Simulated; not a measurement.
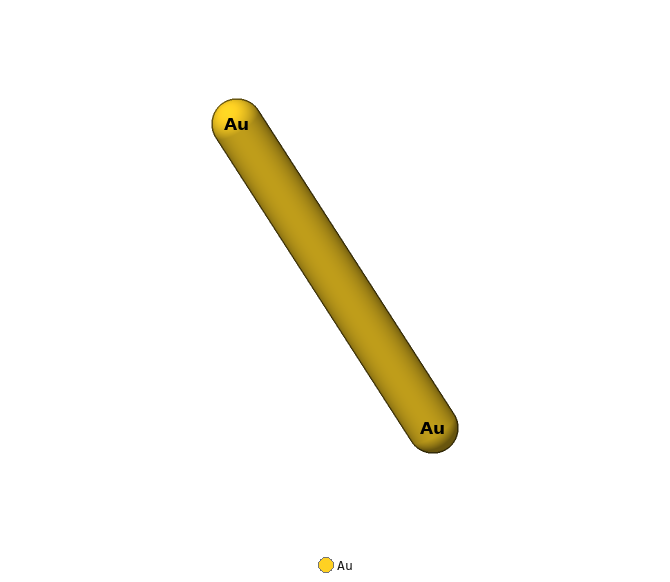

The picture shows the input geometry.

The calculation was set up as follows.

```yaml
crystal:
  periodic: [false, false, false]
  atoms:
    - {symbol: Au, position_ang: [1.076514, -0.360284, 0.551496]}
    - {symbol: Au, position_ang: [-1.076514, 0.360284, -0.551496]}
basis:
  gaussian: {orbitals: def2-SVP}
hamiltonian: {xc: {name: r2SCAN}, dispersion: d3bjatm}
md: {timestep: 0.5 fs, n_steps: 30, ensemble: nvt_langevin, temperature: 700, initial_velocities: maxwell_boltzmann, friction: 0.01, seed: 417}
```

It was started with:

```sh
dft run in.yaml --threads 2 --pin off --events-out ev --progress --plain --max-ram 32768MiB --backend cpu
```

What the program printed (its end):

```
mean field -7390.32422006 eV, -271.5894057454 hartree, gradient 2.2e-5 eV, S^2 0.000000; 0 other end points of the search recorded, 0 dependent functions left out
the calculation of the forces begins
reference -7390.32423172 eV, -271.5894061740 hartree; 19, 19 occupied and 45, 45 virtual orbitals, 640 factors
md step    29: t =    14.50 fs  T =   606.9 K  F+E_penalty+E_count = -7390.33430460 eV  E_kin = 0.156886 eV  (27 SCF iters)
these checks for a lower state are left out or cut short: starts, cluster_reference, orbital_swaps, neighbouring_geometries, increment
640 factors; their error is unknown
mean field -7390.32406409 eV, -271.5894000139 hartree, gradient 1.3e-5 eV, S^2 0.000000; 0 other end points of the search recorded, 0 dependent functions left out
the calculation of the forces begins
reference -7390.32407576 eV, -271.5894004425 hartree; 19, 19 occupied and 45, 45 virtual orbitals, 640 factors
640 factors; their error is unknown
mean field -7390.32406409 eV, -271.5894000139 hartree, gradient 1.4e-5 eV, S^2 0.000000; 1 other end points of the search recorded, 0 dependent functions left out
the calculation of the forces begins
reference -7390.32407576 eV, -271.5894004425 hartree; 19, 19 occupied and 45, 45 virtual orbitals, 640 factors
md step    30: t =    15.00 fs  T =   692.4 K  F+E_penalty+E_count = -7390.33414872 eV  E_kin = 0.178995 eV  (27 SCF iters)
Total energy: -7390.33416039 eV, -271.5897710458 hartree
Atom 0 at     1.070797    -0.339824     0.547391 Å, force     0.149760    -0.046246     0.077147 eV/Å
Atom 1 at    -1.070031     0.321272    -0.555431 Å, force    -0.149760     0.046246    -0.077147 eV/Å
Dipole moment:     0.000000    -0.000000     0.000000 e Å
```

The run converged.

The run behind this (2 atoms in its input) took 37 s on 2 threads of AMD EPYC 7R13. The host was shared, so the time is rough. The program was a development build.
